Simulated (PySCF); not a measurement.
Input

```
{"job": {"kind": "uv", "xc": "B3LYP", "basis": "def2-SVPD", "ip": false, "nstates": 10}, "charge": -1, "multiplicity": 1}
In    -0.000043    -0.004381     0.003181
C     -0.000441    -0.024117     2.244968
H     -1.025554     0.068597     2.646535
H      0.590564     0.812942     2.657780
H      0.427001    -0.959320     2.648188
C      2.112210     0.011068    -0.746554
H      2.150753    -0.085376    -1.846190
H      2.704626    -0.819635    -0.322964
H      2.627651     0.950952    -0.479408
C     -1.057598     1.835650    -0.720807
H     -0.967147     1.953650    -1.815277
H     -0.644366     2.747543    -0.254370
H     -2.135799     1.802775    -0.482931
C     -1.057613    -1.826187    -0.764144
H     -2.063324    -1.924183    -0.318831
H     -0.502759    -2.751582    -0.528284
H     -1.186688    -1.788996    -1.860651
```

Run with:

```sh
OMP_NUM_THREADS=1 python probes_run.py task.json out
```

Geometry: PBE0-D3(BJ)/def2-SVP; core potentials replace the inner electrons of In.

Level of theory: B3LYP/def2-SVPD, SCF density, gas phase, scalar-relativistic core potentials on the heavy atoms in PySCF.

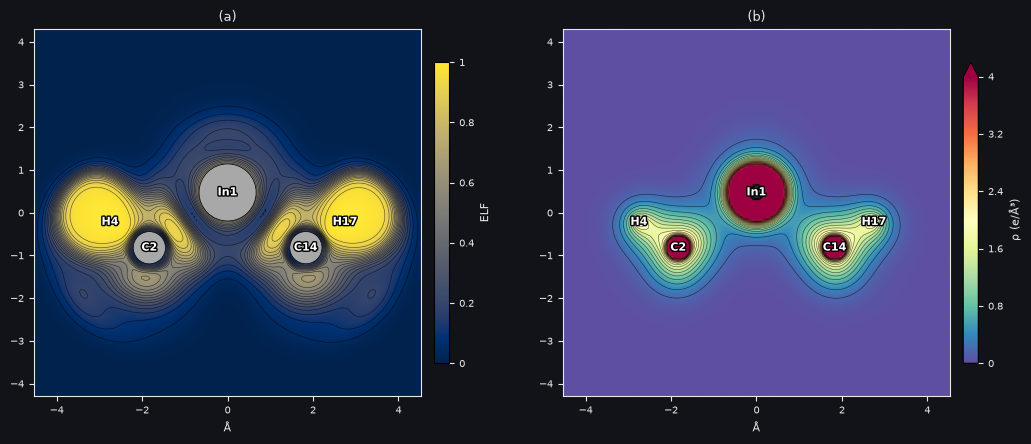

C$_{4}$H$_{12}$In (charge −1). (a) electron localisation function; (b) electron density on the plane of atoms C2, In1 and C14. Grey discs cover the atomic cores in the ELF map.

### Describe what can be read from this map.

- The section cuts through In, C and H sites.
- C–In (2.24 Å): the density is about 0.54 e/Å³ at the midpoint; the ELF peaks at about 0.95 in the valence shell of C, 0.7 Å from its nucleus, and drops to about 0.15 between the two atoms.
- C–H (1.10 Å): the density is about 1.8 e/Å³ at the midpoint; the ELF climbs to about 1 towards the hydrogen, as it does in any bond to H: a covalent bond by its length.

Run time: the TDDFT B3LYP/def2-SVPD run behind this (17 atoms in its input) took 2.5 min (wall time) on one thread of Intel Xeon at 2.5 GHz, with a peak memory of 0.9 GiB. The host was shared, so the time is rough.
